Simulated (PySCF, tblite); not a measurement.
# C5H15GaGe: geometry, infrared bands and NMR shifts

What infrared bands and NMR shifts should C5H15GaGe (`C[C@H]([GaH2])[Ge]([CH3])([CH3])[CH3]`) show?

The runs use tblite 0.8.0 and PySCF 2.14.0, with density-fitted response routines of our own; the level of theory stands in each step. All values are computed, except where a source is named. Atoms are numbered from 0 throughout.

## Step 1: The starting structure

22 atoms, charge 0, multiplicity 1; geometry from: force field or distance geometry start.

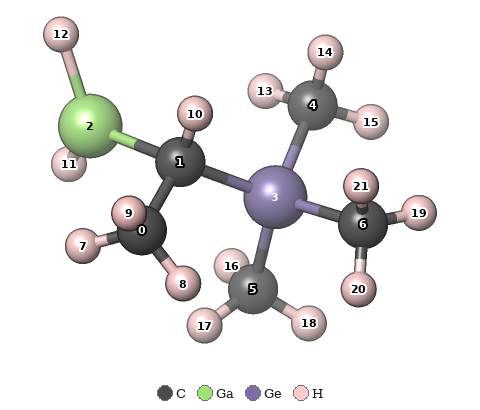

The starting geometry (carbon dark grey, gallium green, germanium purple, hydrogen pink), atoms numbered; sticks join atoms by distance.

## Step 2: Geometry optimisation with GFN2-xTB

Job settings and geometry (Å):

```
{"job": {"kind": "relax", "xc": "GFN2-xTB", "basis": "xTB"}, "charge": 0, "multiplicity": 1}
C      1.344400    -1.788900    -0.517000
C      1.134000    -0.286100    -0.612200
Ga     2.592300     0.483400     0.629500
Ge    -0.645600     0.233200    -0.036800
C     -0.707100     2.175700    -0.108500
C     -1.054100    -0.424400     1.751000
C     -2.014100    -0.389800    -1.282100
H      2.077400    -2.005600     0.300200
H      0.356300    -2.257000    -0.262400
H      1.764500    -2.207800    -1.435900
H      1.315100     0.015200    -1.655500
H      2.511900     0.621500     2.120900
H      3.693000     1.305100    -0.286300
H      0.018200     2.558500     0.635100
H     -0.469600     2.550500    -1.141700
H     -1.750700     2.485600     0.094200
H     -0.687200     0.334300     2.499600
H     -0.509600    -1.399100     1.880800
H     -2.140500    -0.537600     1.839000
H     -2.844200     0.322700    -1.205200
H     -2.363800    -1.367500    -0.903100
H     -1.630800    -0.402400    -2.304400
```

Started as:

```bash
$ OMP_NUM_THREADS=1 python probes_run.py task.json out
```

This one command runs all jobs of the session in turn.

Standard output:

```text
step      E/eV     max force
  0    -581.82235    2.023
  1    -582.03924    1.348
  2    -582.18340    0.681
  3    -582.23742    0.594
  4    -582.31600    0.642
  5    -582.35108    0.541
  6    -582.39344    0.528
  7    -582.41628    0.337
  8    -582.43109    0.363
  9    -582.44145    0.356
 10    -582.44926    0.240
 11    -582.45451    0.153
 12    -582.45861    0.164
 13    -582.46213    0.190
 14    -582.46582    0.176
 15    -582.46967    0.172
 16    -582.47296    0.151
 17    -582.47537    0.115
 18    -582.47730    0.117
 19    -582.47908    0.126
 20    -582.48101    0.160
 21    -582.48337    0.135
 22    -582.48644    0.147
 23    -582.49084    0.205
 24    -582.49761    0.284
 25    -582.50717    0.420
 26    -582.51899    0.417
 27    -582.53125    0.236
 28    -582.54125    0.266
 29    -582.55145    0.305
 30    -582.55857    0.432
 31    -582.57121    0.299
 32    -582.58229    0.221
 33    -582.58867    0.258
 34    -582.59491    0.176
 35    -582.59846    0.140
 36    -582.60088    0.126
 37    -582.60236    0.151
 38    -582.60376    0.113
 39    -582.60531    0.112
 40    -582.60666    0.103
 41    -582.60811    0.146
 42    -582.60980    0.134
 43    -582.61147    0.078
 44    -582.61304    0.098
 45    -582.61467    0.120
 46    -582.61645    0.158
 47    -582.61828    0.146
 48    -582.62014    0.117
 49    -582.62229    0.128
 50    -582.62527    0.146
 51    -582.62866    0.182
 52    -582.63242    0.154
 53    -582.63474    0.089
 54    -582.63590    0.069
 55    -582.63661    0.089
 56    -582.63732    0.086
 57    -582.63817    0.090
 58    -582.63920    0.076
 59    -582.63980    0.051
 60    -582.64058    0.059
 61    -582.64132    0.072
 62    -582.64210    0.069
 63    -582.64277    0.057
 64    -582.64340    0.050
 65    -582.64414    0.065
 66    -582.64509    0.077
 67    -582.64607    0.075
 68    -582.64686    0.077
 69    -582.64749    0.067
 70    -582.64812    0.071
 71    -582.64888    0.075
 72    -582.64966    0.067
 73    -582.65045    0.064
 74    -582.65119    0.060
 75    -582.65189    0.068
 76    -582.65258    0.056
 77    -582.65325    0.063
 78    -582.65391    0.054
 79    -582.65489    0.098
 80    -582.65638    0.133
 81    -582.65834    0.134
 82    -582.65965    0.157
 83    -582.66192    0.076
 84    -582.66308    0.080
 85    -582.66402    0.089
 86    -582.66475    0.054
 87    -582.66518    0.033
 88    -582.66543    0.035
 89    -582.66564    0.050
 90    -582.66590    0.049
 91    -582.66623    0.035
 92    -582.66656    0.034
 93    -582.66683    0.039
 94    -582.66703    0.034
 95    -582.66724    0.040
 96    -582.66756    0.043
 97    -582.66814    0.040
 98    -582.66873    0.051
 99    -582.66944    0.062
100    -582.67016    0.058
101    -582.67080    0.046
102    -582.67125    0.051
103    -582.67156    0.042
104    -582.67179    0.034
105    -582.67199    0.032
106    -582.67223    0.026
107    -582.67244    0.029
108    -582.67259    0.029
109    -582.67271    0.021
110    -582.67280    0.021
111    -582.67289    0.023
112    -582.67300    0.025
113    -582.67316    0.027
114    -582.67340    0.029
115    -582.67375    0.033
116    -582.67418    0.038
117    -582.67460    0.034
118    -582.67494    0.037
119    -582.67517    0.035
120    -582.67533    0.025
121    -582.67545    0.023
122    -582.67556    0.025
123    -582.67569    0.026
124    -582.67585    0.028
125    -582.67599    0.023
126    -582.67611    0.026
127    -582.67620    0.023
128    -582.67630    0.027
129    -582.67647    0.035
130    -582.67673    0.039
131    -582.67713    0.044
132    -582.67753    0.043
133    -582.67795    0.048
134    -582.67842    0.047
135    -582.67895    0.035
136    -582.67935    0.040
137    -582.67963    0.044
138    -582.67982    0.037
139    -582.67996    0.030
140    -582.68010    0.023
141    -582.68025    0.025
142    -582.68038    0.029
143    -582.68046    0.021
144    -582.68052    0.014
145    -582.68059    0.017
146    -582.68065    0.019
147    -582.68074    0.023
148    -582.68087    0.024
149    -582.68103    0.029
150    -582.68125    0.041
151    -582.68155    0.055
152    -582.68193    0.055
153    -582.68243    0.053
154    -582.68298    0.071
155    -582.68372    0.106
156    -582.68384    0.095
157    -582.68523    0.065
158    -582.68568    0.063
159    -582.68645    0.045
160    -582.68683    0.062
161    -582.68724    0.047
162    -582.68756    0.042
163    -582.68798    0.034
164    -582.68829    0.029
165    -582.68862    0.042
166    -582.68892    0.041
167    -582.68911    0.031
168    -582.68927    0.027
169    -582.68948    0.030
170    -582.68971    0.027
171    -582.68995    0.032
172    -582.69022    0.039
173    -582.69055    0.041
174    -582.69103    0.047
175    -582.69134    0.063
176    -582.69203    0.074
177    -582.69250    0.058
178    -582.69319    0.045
179    -582.69350    0.065
180    -582.69398    0.063
181    -582.69465    0.043
182    -582.69493    0.039
183    -582.69522    0.037
184    -582.69573    0.044
185    -582.69599    0.039
186    -582.69645    0.044
187    -582.69673    0.045
188    -582.69696    0.036
189    -582.69714    0.026
190    -582.69730    0.023
191    -582.69746    0.029
192    -582.69762    0.030
193    -582.69777    0.024
194    -582.69789    0.022
195    -582.69795    0.023
196    -582.69801    0.018
197    -582.69805    0.014
198    -582.69810    0.012
199    -582.69812    0.011
200    -582.69817    0.014
201    -582.69822    0.018
202    -582.69833    0.022
203    -582.69851    0.031
204    -582.69880    0.043
205    -582.69918    0.048
206    -582.69958    0.045
207    -582.69993    0.042
208    -582.70023    0.033
209    -582.70047    0.034
210    -582.70064    0.034
211    -582.70077    0.028
212    -582.70087    0.022
213    -582.70096    0.020
214    -582.70102    0.018
215    -582.70107    0.013
216    -582.70112    0.013
217    -582.70116    0.014
218    -582.70119    0.013
219    -582.70121    0.011
220    -582.70122    0.008
```

Hardware: 1 thread of Arm Neoverse N1, shared host.

Step by step: (not every step is listed)

```tsv
step	energy from step 0 (eV)	largest force (eV/Å)
0	0.0000	2.0229
1	-0.2169	1.3479
2	-0.3610	0.6809
3	-0.4151	0.5941
4	-0.4937	0.6418
5	-0.5287	0.5406
6	-0.5711	0.5282
7	-0.5939	0.3371
8	-0.6087	0.3628
28	-0.7189	0.2663
48	-0.7978	0.1172
68	-0.8245	0.0775
88	-0.8431	0.0351
108	-0.8502	0.0285
128	-0.8539	0.0266
148	-0.8585	0.0236
168	-0.8669	0.0271
188	-0.8746	0.0364
208	-0.8779	0.0335
215	-0.8787	0.0132
216	-0.8788	0.0132
217	-0.8788	0.0145
218	-0.8788	0.0131
219	-0.8789	0.0112
220	-0.8789	0.0080
```

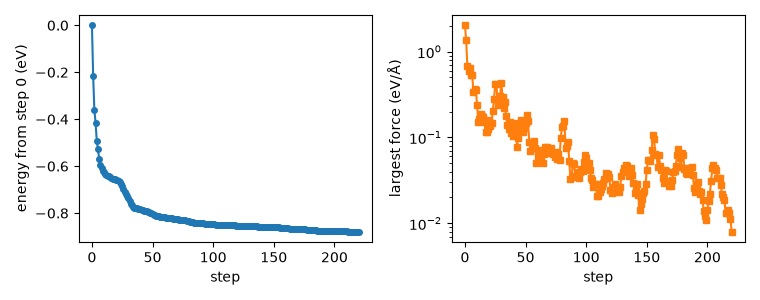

Energy and largest force along the relaxation.

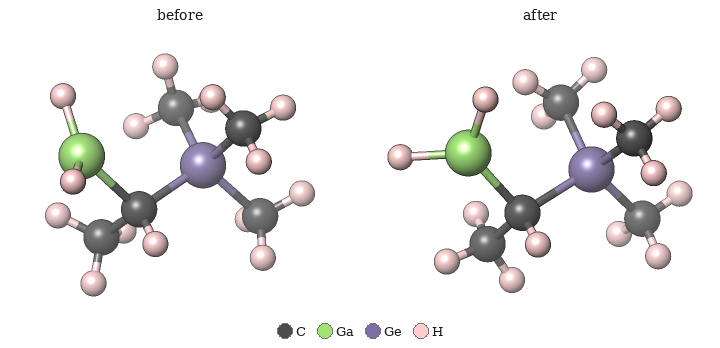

The geometry before (left) and after (right).

Distances of close pairs at the start and the end, largest changes first:

```tsv
bond	before (Å)	after (Å)	change (Å)
Ga2–H11	1.500	1.592	+0.092
Ga2–H12	1.651	1.589	-0.062
C1–Ge3	1.941	1.999	+0.058
Ge3–C6	1.952	1.994	+0.041
Ge3–C5	1.948	1.989	+0.040
Ge3–C4	1.945	1.984	+0.040
C4–H14	1.124	1.086	-0.038
C5–H17	1.124	1.087	-0.037
```

The final coordinates are the input of the step that follows.

## Step 3: Infrared spectrum with GFN2-xTB

Job settings and geometry (Å):

```
{"job": {"kind": "ir", "xc": "GFN2-xTB", "basis": "xTB"}, "charge": 0, "multiplicity": 1}
C      1.327121    -1.836877    -0.620761
C      1.164395    -0.315423    -0.632005
Ga     2.441692     0.421038     0.770305
Ge    -0.670293     0.304617    -0.136361
C     -0.712730     2.274614    -0.370778
C     -0.909532    -0.101505     1.795551
C     -2.095716    -0.597029    -1.199336
H      0.997105    -2.247487     0.336150
H      0.747836    -2.310267    -1.415068
H      2.379312    -2.115741    -0.751177
H      1.390963     0.069714    -1.633148
H      3.565312    -0.537945     1.362923
H      2.446568     1.877331     1.405616
H      0.128191     2.714502     0.163119
H     -0.634262     2.549963    -1.418809
H     -1.632512     2.698054     0.022665
H     -0.003946     0.188574     2.335524
H     -1.077992    -1.161655     1.965855
H     -1.746328     0.443731     2.222347
H     -3.070409    -0.215510    -0.911980
H     -2.087014    -1.669443    -1.030536
H     -1.958173    -0.413873    -2.260945
```

Standard output:

```text
mode    cm-1     km/mol
  1      37.6      0.09
  2      68.1      0.20
  3      91.9      0.21
  4      95.8      0.23
  5     108.4      0.04
  6     117.5      0.09
  7     120.1      0.37
  8     132.0      0.44
  9     154.0      1.37
 10     161.3      0.81
 11     168.7      3.82
 12     177.1      5.14
 13     194.9      0.11
 14     265.3      1.05
 15     387.0    105.13
 16     404.5    115.19
 17     481.9     91.24
 18     525.9      9.26
 19     575.8     78.90
 20     582.0     71.87
 21     586.1    122.20
 22     701.8    440.86
 23     710.7      0.99
 24     740.6     26.91
 25     746.5     48.92
 26     797.8    107.52
 27     798.4    114.56
 28     808.4     91.27
 29     940.7     21.48
 30     980.3      9.19
 31    1045.6     15.98
 32    1067.5      4.43
 33    1236.5     11.51
 34    1309.3      3.20
 35    1316.9      7.96
 36    1324.7      3.95
 37    1404.0      1.65
 38    1449.7      0.79
 39    1453.8      1.04
 40    1456.6      0.57
 41    1460.4      1.18
 42    1462.0      1.30
 43    1466.6      3.09
 44    1482.3     38.34
 45    1486.6      5.81
 46    1494.9    407.70
 47    1551.1    822.07
 48    2870.6     51.25
 49    2914.9     37.99
 50    2930.0     73.30
 51    2966.4     34.21
 52    2977.5     33.57
 53    2989.1     25.36
 54    3014.5     16.74
 55    3019.3      5.53
 56    3019.5      7.35
 57    3020.8     13.26
 58    3024.1     30.31
 59    3026.9     40.54
 60    3029.9     51.12
```

Which atoms move in the most intense modes:

```tsv
cm⁻¹	km/mol	atoms
387	105.1	H12 44 %, H11 35 %
404	115.2	H12 38 %, H11 34 %
586	122.2	C1 48 %, C4 14 %, Ge3 11 %
702	440.9	H11 50 %, H12 44 %
798	107.5	H21 17 %, H14 14 %, H18 14 %, H16 11 %
798	114.6	H15 21 %, H17 14 %, H20 13 %
1495	407.7	H11 49 %, H12 38 %
1551	822.1	H12 57 %, H11 41 %
```

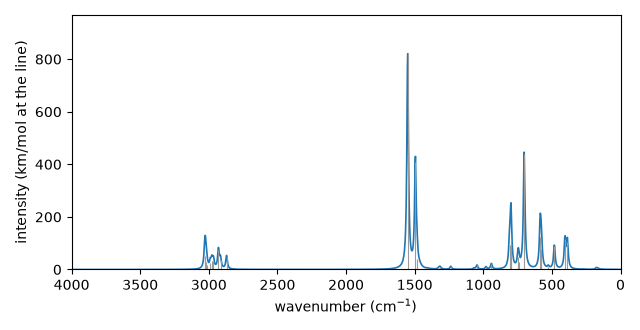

The infrared spectrum from these modes, unscaled. Lines are broadened to a width of 14 cm⁻¹ (Lorentzian).

## Step 4: Nuclear shieldings: PBE0/pcSseg-1

Settings changed since step 3:

```diff
@@ -1,2 +1,2 @@
-{"job": {"kind": "ir", "xc": "GFN2-xTB", "basis": "xTB"}, "charge": 0, "multiplicity": 1}
+{"job": {"kind": "nmr", "xc": "PBE0", "basis": "pcSseg-1"}, "charge": 0, "multiplicity": 1}
 C      1.327121    -1.836877    -0.620761
```

With the program's defaults for keys left out, this is: GIAO PBE0/pcSseg-1 NMR shielding, non-relativistic, gas phase.

Standard output:

```text
coarse grid: 77816 points
cycle   1  E = -4200.0190267681  dE = -1.097e+00  |g| = 1.372e+00  |ddm| = 4.209e+00
cycle   2  E = -4199.9165111661  dE =  1.025e-01  |g| = 1.541e+00  |ddm| = 1.564e+00
cycle   3  E = -4200.1987260948  dE = -2.822e-01  |g| = 1.338e-01  |ddm| = 1.001e+00
cycle   4  E = -4200.2008245369  dE = -2.098e-03  |g| = 7.232e-02  |ddm| = 1.678e-01
cycle   5  E = -4200.2021174322  dE = -1.293e-03  |g| = 6.608e-03  |ddm| = 7.311e-02
cycle   6  E = -4200.2021271148  dE = -9.683e-06  |g| = 2.628e-03  |ddm| = 9.298e-03
final grid: 162952 points
cycle   7  E = -4200.2020965545  dE =  6.658e-07  |g| = 3.309e-03  |ddm| = 5.456e-03
cycle   8  E = -4200.2020948546  dE =  1.700e-06  |g| = 4.434e-03  |ddm| = 6.312e-03
cycle   9  E = -4200.2020985807  dE = -3.726e-06  |g| = 3.335e-04  |ddm| = 3.737e-03
cycle  10  E = -4200.2020986092  dE = -2.845e-08  |g| = 5.137e-05  |ddm| = 3.475e-04
cycle  11  E = -4200.2020986097  dE = -4.948e-10  |g| = 5.841e-06  |ddm| = 4.785e-05
converged SCF energy = -4200.2020986097

GIAO shielding tensors (ppm)
atom      isotropic    diamagn.    paramagn.     s11        s22        s33       span
  0 C      169.727     247.561     -77.835    155.483    169.226    184.471     28.988
  1 C      158.920     254.586     -95.666    133.393    166.592    176.776     43.382
  2 Ga    1098.951    2639.054   -1540.102    845.846   1073.262   1377.746    531.899
  3 Ge    1328.035    2757.991   -1429.956   1285.850   1338.472   1359.782     73.932
  4 C      186.333     252.078     -65.746    180.933    184.158    193.907     12.975
  5 C      185.061     253.409     -68.348    170.987    187.640    196.557     25.570
  6 C      188.809     251.377     -62.568    180.357    188.795    197.274     16.918
  7 H       30.243      32.107      -1.864     25.761     29.270     35.698      9.937
  8 H       29.936      31.093      -1.157     23.925     28.968     36.914     12.989
  9 H       29.416      29.739      -0.323     23.673     27.186     37.390     13.717
 10 H       30.742      33.915      -3.173     25.979     29.186     37.061     11.082
 11 H       24.869      28.720      -3.851     19.468     21.209     33.930     14.462
 12 H       24.643      28.914      -4.271     19.315     21.845     32.768     13.453
 13 H       30.877      32.177      -1.301     24.719     29.715     38.196     13.477
 14 H       31.421      31.282       0.139     26.477     28.288     39.499     13.022
 15 H       31.468      30.616       0.853     26.260     28.134     40.012     13.752
 16 H       32.412      32.735      -0.323     26.503     31.520     39.215     12.712
 17 H       31.154      32.066      -0.911     26.509     28.434     38.521     12.012
 18 H       31.327      31.063       0.264     26.217     28.035     39.728     13.511
 19 H       31.515      30.217       1.298     26.234     28.543     39.768     13.534
 20 H       31.245      31.603      -0.358     25.746     29.162     38.827     13.081
 21 H       31.587      31.066       0.520     26.540     28.281     39.939     13.399
```

Run time: 2.2 min. Hardware: 1 thread of Arm Neoverse N1, shared host; peak memory 1.1 GiB.

Shifts follow as δ = σ(reference) − σ, with reference shieldings (ppm) from runs at the same level and on the same kind of geometry: 1H TMS 31.72, 13C TMS 186.9, 73Ge GeMe4 1331. The references are single molecules in the gas phase. Atoms listed in one row are averaged.

```tsv
atoms	environment	σ (ppm)	δ (ppm)
C1	sp3 CH bonded to Ga and Ge	158.9	28.0
C0	methyl carbon	169.7	17.2
C4, C5, C6	methyl carbon bonded to Ge	186.7	0.2
H11, H12	hydrogen on a Ga bonded to C	24.76	6.96
H7, H8, H9	hydrogen on a methyl carbon	29.86	1.85
H10	hydrogen on an sp3 CH bonded to Ga and Ge	30.74	0.98
H13, H14, H15, H16, H17 and 4 more	hydrogen on a methyl carbon bonded to Ge	31.45	0.27
Ga2	Ga bonded to C, 2 H	1099	–
Ge3	germanium bonded to 4 C	1328	3
```

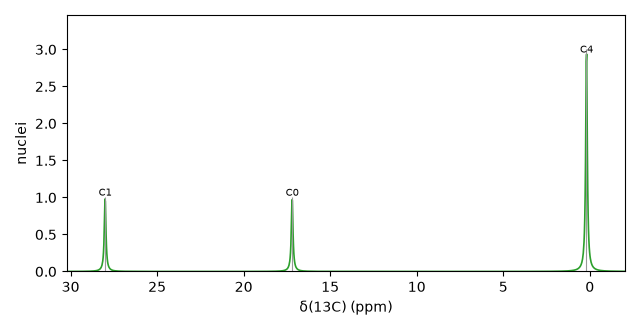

13C lines at the computed shifts, without couplings. Lines are broadened to a width of 0.11 ppm (Lorentzian).

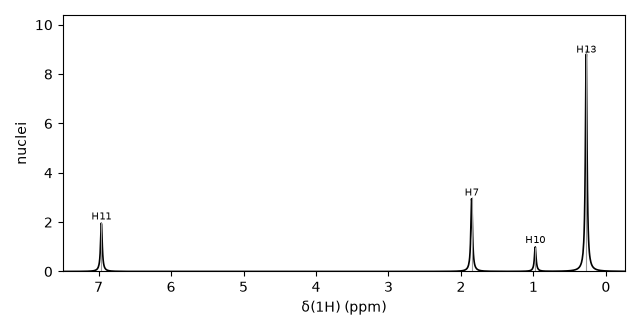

1H lines at the computed shifts, without couplings. Lines are broadened to a width of 0.03 ppm (Lorentzian).

The run also stored atomic charges by several schemes (e):

```tsv
atoms	Mulliken	IAO	Hirshfeld	ESP fit
C0	-0.21	-0.40	-0.13	-0.24
C1	-0.89	-0.60	-0.21	-0.24
Ga2	0.49	0.49	0.41	0.63
Ge3	0.63	0.92	0.41	0.88
C4, C5, C6	-0.52	-0.68	-0.21	-0.72
```

ESP fit charges:

C0 -0.24; C1 -0.24; Ga2 0.63; Ge3 0.88; C4 -0.91; C5 -0.63; C6 -0.62; H7 0.04; H8 0.07; H9 0.06; H10 0.03; H11 -0.24; H12 -0.25; H13 0.18; H14 0.19; H15 0.23; H16 0.13; H17 0.14; H18 0.14; H19 0.14; H20 0.13; H21 0.13

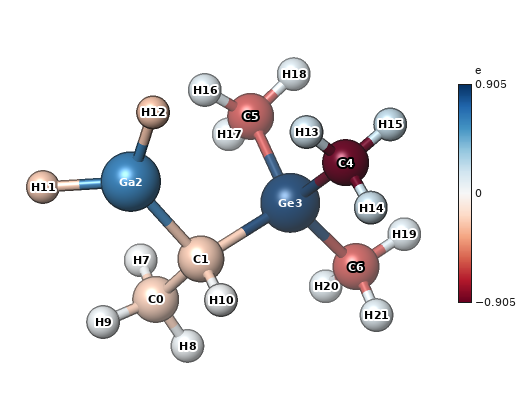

ESP fit charges, as colours on the atoms.

Mayer bond orders: C0–C1 0.99, C1–Ga2 0.78, C1–Ge3 0.89, Ge3–C4 1.04, Ge3–C5 1.00, Ge3–C6 1.03.

Orbitals, density, ELF and potential are computed afterwards from the orbital file.

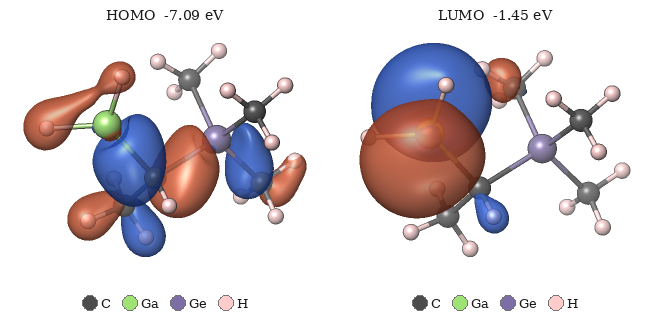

Frontier orbitals at PBE0/pcSseg-1; each surface holds 70 % of the orbital's density, blue and red mark the sign.

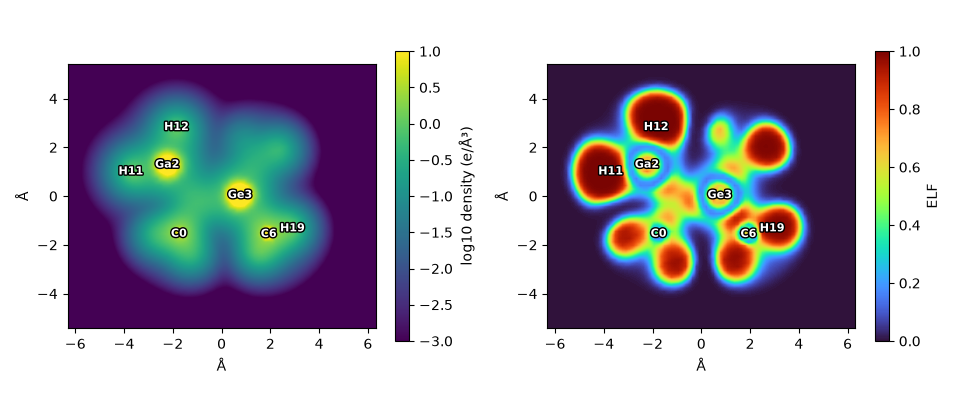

Density (left) and ELF (right) in a plane through or near 7 of the atoms.

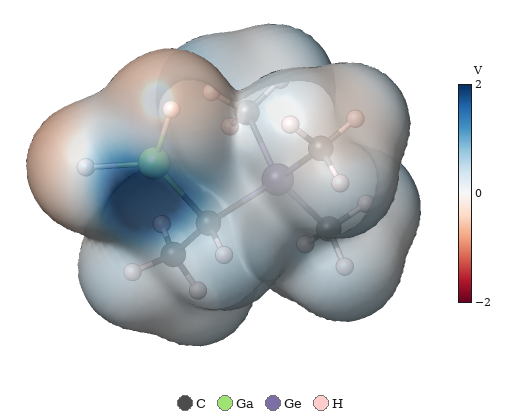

The potential that a unit positive charge feels on the 0.002 e/bohr³ surface, from -0.52 to 2.00 V.

## Step 5: Summary of results

| quantity | value |
| --- | --- |
| strongest single infrared mode (GFN2-xTB) | 1551 cm⁻¹, 822 km/mol |
| zero-point energy (GFN2-xTB) | 107.1 kcal/mol |
| 13C shifts against TMS (PBE0/pcSseg-1, means over atoms taken as alike) | 28.0, 17.2, 0.2 ppm |
| 1H shifts against TMS (PBE0/pcSseg-1, means over atoms taken as alike) | 6.96, 1.85, 0.98, 0.27 ppm |
| 73Ge shifts against GeMe4 (PBE0/pcSseg-1) | 3 ppm |
| shieldings of Ga (PBE0/pcSseg-1) | Ga2 1099.0 ppm |
| surface potential, least and greatest | -0.52 V and 2.00 V |

Relaxing lowered the energy by 0.879 eV in 220 steps; the close pair that moved most is Ga2–H11, from 1.500 to 1.592 Å. All 60 modes are real, so the xTB geometry is a minimum. The strongest single mode, at 1551 cm⁻¹, moves mainly H12 and H11. GFN2-xTB is a fitted tight-binding method: band positions and strengths are rough. Its intensities can rank the bands wrongly. At PBE0/pcSseg-1: The largest span, 532 ppm, is at Ga2, where the paramagnetic term is -1540 ppm. At PBE0/pcSseg-1, counted by nearest atom on the grid, the HOMO lies on C1 36 %; Ga2 12 %, the LUMO on Ga2 46 %; H11, H12 about 14 % each. Spin-orbit coupling is left out, which matters for shieldings and couplings at and beside the heavy atoms.
